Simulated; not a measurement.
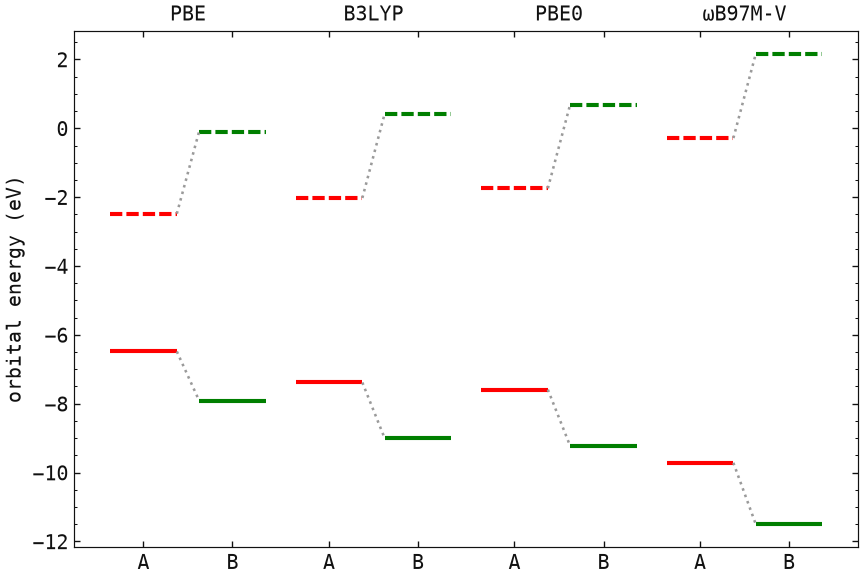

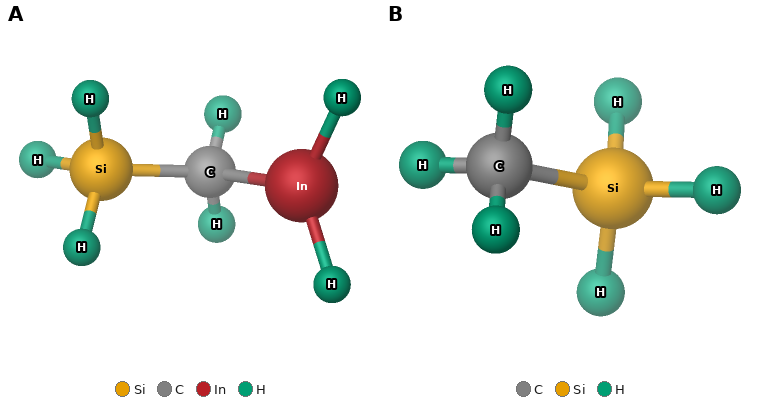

One change: A, CH₇InSi (SMILES [SiH3][CH2][InH2]), becomes B, CH₆Si (SMILES C[SiH3]). InH₂ on C is replaced by H. HOMO (solid) and LUMO (dashed) computed in def2-TZVPP at PBE0-D4/def2-TZVP geometries, both minima by their frequencies, gas phase. Empty levels above zero depend strongly on the basis.

### What does the change do to HOMO and LUMO?

PBE: the HOMO falls by 1.43 eV, the LUMO rises by 2.39 eV, and the separation goes from 4.00 to 7.82 eV. B3LYP: the HOMO falls by 1.62 eV, the LUMO rises by 2.44 eV, and the separation goes from 5.36 to 9.42 eV. PBE0: the HOMO falls by 1.64 eV, the LUMO rises by 2.43 eV, and the separation goes from 5.85 to 9.92 eV. ωB97M-V: the HOMO falls by 1.78 eV, the LUMO rises by 2.43 eV, and the separation goes from 9.43 to 13.64 eV.

### Do the functionals agree on the effect?

They agree on the direction for both levels; the HOMO shift lies between −1.78 and −1.43 eV and the LUMO shift between 2.39 and 2.44 eV, while the separations themselves differ by up to 5.8 eV between functionals.

Known limits of this run: core potentials past krypton; spin-orbit coupling is left out, and with In it can shift these values.
